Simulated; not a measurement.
# SnO₂: crystal structure

SnO₂ in the trigonal space group P3̄m1, a = 3.176 Å and c = 4.477 Å. The picture shows the structure after relaxing cell and atoms with LDA.

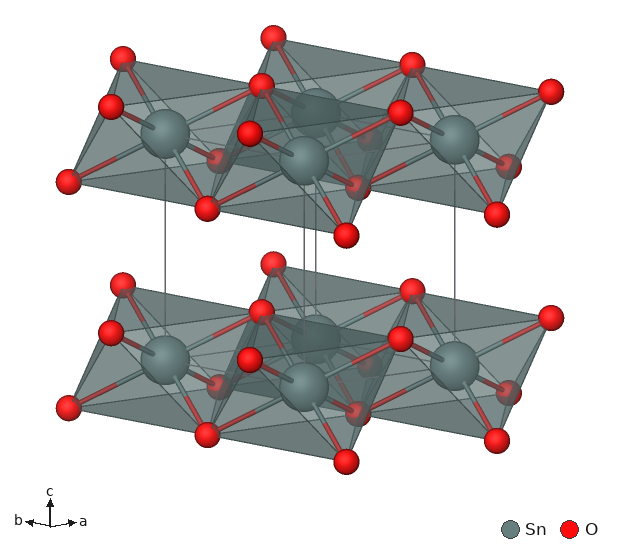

The Sn atoms sit inside the shaded polyhedra. Thin lines mark the conventional cell. Atoms beyond the cell are drawn where they complete the neighbours of those inside.

Each Sn has six O neighbours, 2.08 Å away, at the corners of a distorted octahedron. The SnO₆ octahedra share edges with one another. Each O is bound to three Sn. The bonds drawn link the atoms into layers; none run from one layer to the next.

The conventional cell holds 1 formula unit in 39.1 Å³, which makes a density of 6.40 g/cm³. This arrangement was built for the calculation; it isn't taken from a measured crystal.

The run (cell relaxation, LDA, SnO2, 3 atoms, k-mesh 12×12×6, cutoff 420 eV) took 7.5 s on 2 threads of Arm Neoverse V2, shared host.
